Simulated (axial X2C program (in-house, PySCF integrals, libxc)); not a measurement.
Run report: DbC, relativistic diatomic calculation

- system: DbC, single determinant with M_S = 1/2 and |Λ| = 0.
- method: HF, spin-free X2C-1e, Db dyall-cv3z, C dyall-v3z (cores contracted) (axial X2C program (in-house, PySCF integrals, libxc))

**The input**
```
{"zs": [105, 6], "q": 0, "bas": ["dyall-cv3z", "dyall-v3z"], "levels": ["PBE0", "HF", "PBE50"], "cc": true, "r0": 2.03, "thr": -1.0, "nmax": 90, "npts": 10, "nst": 2, "ntry": 6}
```

The line is the task of a batch: nuclear charges, charge, bases, the levels to run, a first guess of the distance and further settings. This report covers HF without spin-orbit coupling. The log is that of the reference distance 1.834 Å.

The run was one of a batch that the task file lists, launched with:
```bash
python <driver script> task.json out
```

**Output**
```
spin-free X2C-1e  HF
basis functions 264  fitting functions 1210  grid points 5076
iter        total energy     max residual
   1     -39547.861938798     1.79e+00
   2     -39547.915028792     1.36e-02
   3     -39547.917124982     6.44e-02
   4     -39547.918204068     4.09e-02
   5     -39547.918854023     8.04e-03
   6     -39547.919973350     6.78e-02
   7     -39547.921310613     7.75e-02
   8     -39547.922643855     5.49e-02
   9     -39547.923851259     1.11e-02
  10     -39547.924259296     1.42e-02
  11     -39547.924310256     5.42e-03
  12     -39547.924321939     6.31e-04
  13     -39547.924323215     8.39e-04
  14     -39547.924323892     2.87e-04
  15     -39547.924324352     2.78e-04
  16     -39547.924324513     2.50e-04
  17     -39547.924324592     6.97e-05
  18     -39547.924324616     3.19e-05
  19     -39547.924324624     3.94e-05
  20     -39547.924324626     1.42e-05
  21     -39547.924324626     6.75e-07
converged
one-electron -53785.54266365  Coulomb 14677.94980493  exact exchange -622.10989714  xc functional 0.00000000  nuclear repulsion 181.77843123
correlated 9  virtual 315  natural virtual 90  E(MP2) -0.240526055  MP2 remainder -0.012841726
iter   CCSD correlation   residual
   1     -0.228156117   1.81e-01
   2     -0.240403663   1.02e-01
   3     -0.250294152   6.47e-02
   4     -0.253785901   3.23e-02
   5     -0.255881793   1.67e-02
   6     -0.256379424   7.83e-03
   7     -0.256543064   3.52e-03
   8     -0.256547877   1.66e-03
   9     -0.256523962   9.59e-04
  10     -0.256546846   5.81e-04
  11     -0.256537537   3.43e-04
  12     -0.256544455   1.93e-04
  13     -0.256543039   1.02e-04
  14     -0.256541263   5.57e-05
  15     -0.256540231   3.05e-05
  16     -0.256539451   1.53e-05
  17     -0.256539155   8.05e-06
  18     -0.256539076   4.62e-06
  19     -0.256538920   2.37e-06
  20     -0.256538913   1.36e-06
(T) -0.018221227720299715  T1 0.1182  D1 0.1637  max T2 0.091
```

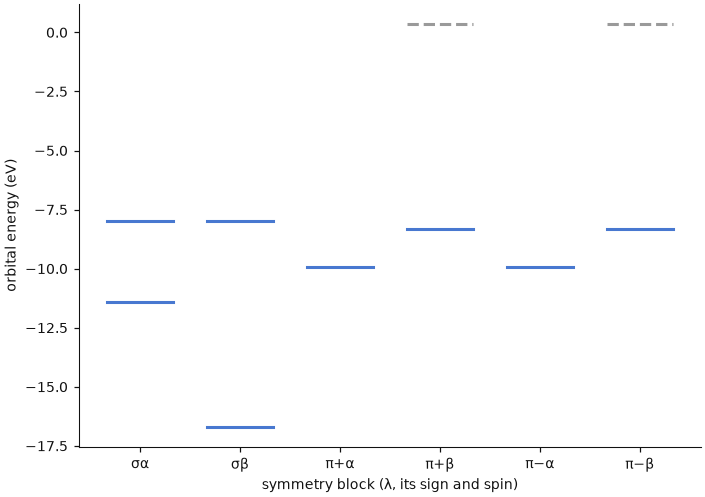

Figure 1. Orbital energies near the frontier at 1.83 Å, filled (solid) and empty (dashed); a label such as π−α means λ = −1 and α spin. The highest filled orbital (σα; 61 % Db s, 26 % Db d) lies at −7.98 eV, the lowest empty one (π−β; 87 % Db p, 8 % C p) at 0.36 eV.

**Outcome**

| quantity | value |
| --- | --- |
| outcome | not converged in a step after the SCF shown |
| largest ⟨S²⟩ along the curve | 1.90 |
| hardware | 1 thread of AMD EPYC (Zen 3), 24 GiB of memory available, shared host |
| wall time | 9.8 s |
| peak memory | 0.7 GiB |

**Diagnosis**

The SCF whose log is shown converged, but a later step did not. The run therefore gave no full result. Hartree–Fock lacks correlation, so it usually binds too weakly. ⟨S²⟩ reaches 1.90 where a pure state of this multiplicity has 0.75, so the determinant is spin-contaminated.
